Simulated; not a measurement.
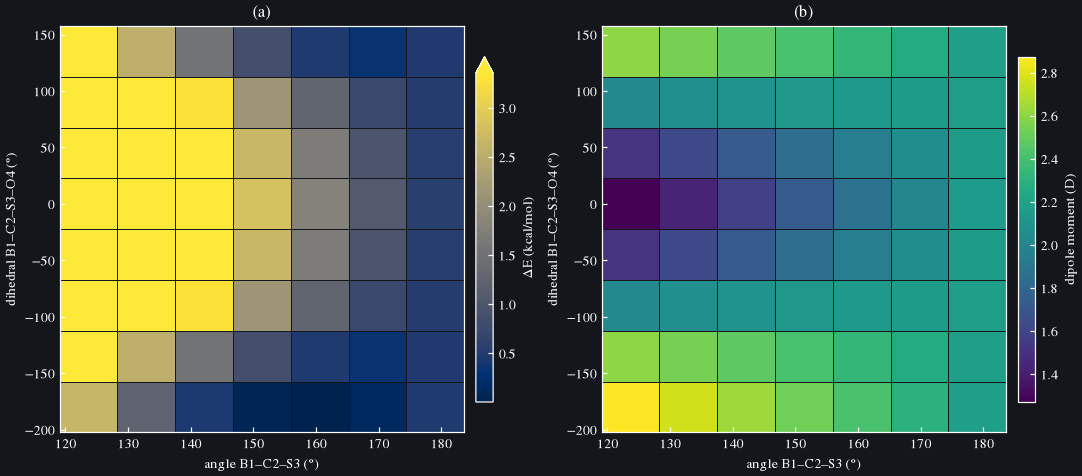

CBOS, SMILES B#CS[O], spin multiplicity 2. First axis: angle B1–C2–S3. Second axis: dihedral B1–C2–S3–O4. Nothing is relaxed (all other coordinates rigid). The grid has 7 × 8 points; 35 points were computed and 21 follow by symmetry. Points are written as (first, second). All energies are given in kcal/mol relative to the relaxed molecule at the same level. Level of theory: UKS r2SCAN-D4/def2-TZVP.

Panel (a) is the energy; panel (b) is the computed dipole moment, in D.

In the figure: one coloured cell a grid point, one colour for all values above the top of the scale.

How does the dipole moment vary over the map, and what is it at the lowest grid point?

Leaving out the highest fifth of the energies, it runs from 1.73 D at (151.3°, 0°) to 2.87 D at (123.7°, −180°). At the lowest grid point, (160.6°, −180°), it is 2.41 D.

```
dihedral B1–C2–S3–O4 ↓, angle B1–C2–S3 →  123.7  132.9  142.1  151.3  160.6  169.8  179.0
                                     135   2.60   2.54   2.47   2.41   2.33   2.25   2.17
                                      90   2.02   2.06   2.09   2.12   2.14   2.15   2.16
                                      45   1.51   1.62   1.73   1.84   1.95   2.05   2.15
                                       0   1.27   1.43   1.58   1.73   1.87   2.01   2.14
                                     −45   1.51   1.62   1.73   1.84   1.95   2.05   2.15
                                     −90   2.02   2.06   2.09   2.12   2.14   2.15   2.16
                                    −135   2.60   2.54   2.47   2.41   2.33   2.25   2.17
                                    −180   2.87   2.76   2.64   2.53   2.41   2.29   2.17
```

Cost: the run behind this (4 atoms in its input) took 9.6 min of wall time on one thread of Arm Neoverse V1. The command was `dft run input.yaml --threads 1 --pin off --max-ram 2560MiB --backend cpu --events-out ev --progress --plain --runs-dir out`. The host was shared, and the program was a development build.
